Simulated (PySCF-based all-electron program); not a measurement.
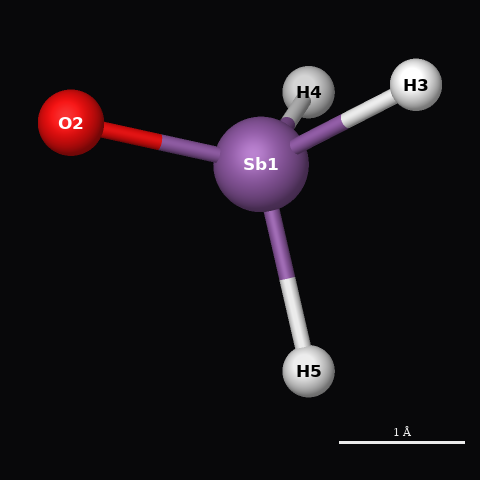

Source: calculation with PySCF-based all-electron program.

Numbered structure. Geometry: a fixed input geometry, not necessarily a minimum.

Which atoms are bonded, and how long are the bonds?

```tsv
bond	length (Å)
Sb1–O2	1.638
Sb1–H3	1.700
Sb1–H4	1.700
Sb1–H5	1.700
```
